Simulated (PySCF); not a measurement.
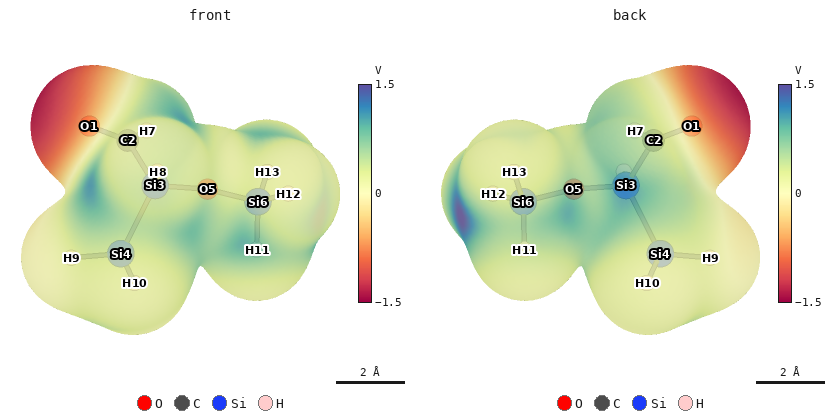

Figure 1: CH$_{7}$O$_{2}$Si$_{3}$ (doublet). The molecular electrostatic potential painted on the density surface at 0.001 e/bohr³, seen from the front and from behind; red is negative and blue positive.

Geometry: GFN2-xTB.

Theory: PySCF 2.14.0, density-fitted response routines, UKS B3LYP, pcH-1 on C H O Si, non-relativistic, mean-field spin-orbit, GIAO.

```xyz
13

O    -0.0009    3.0491   -1.2073
C     0.4366    1.9637   -0.8790
Si   -0.3658    0.8455    0.4301
Si   -2.3241    0.0143   -0.3947
O     0.6594   -0.4001    0.6374
Si    1.4638   -1.7905    0.8082
H     1.2750    1.5202   -1.4618
H    -0.4627    1.5073    1.7360
H    -3.3247    0.9103   -0.9834
H    -2.3576   -1.1824   -1.2512
H     0.5406   -2.8538    0.4119
H     1.8367   -1.8761    2.2170
H     2.6194   -1.7071   -0.0809
```

Describe the electrostatic potential map.

Answer. The most negative region (about −1.4 V) lies over O1, the most positive (about +1.4 V) over Si6. O1 is a likely acceptor of a hydrogen bond.

The PySCF run behind this (13 atoms in its input) took 75 s of wall time on one thread of Arm Neoverse V1, with a peak memory of 0.94 GiB. The host was shared with other jobs.
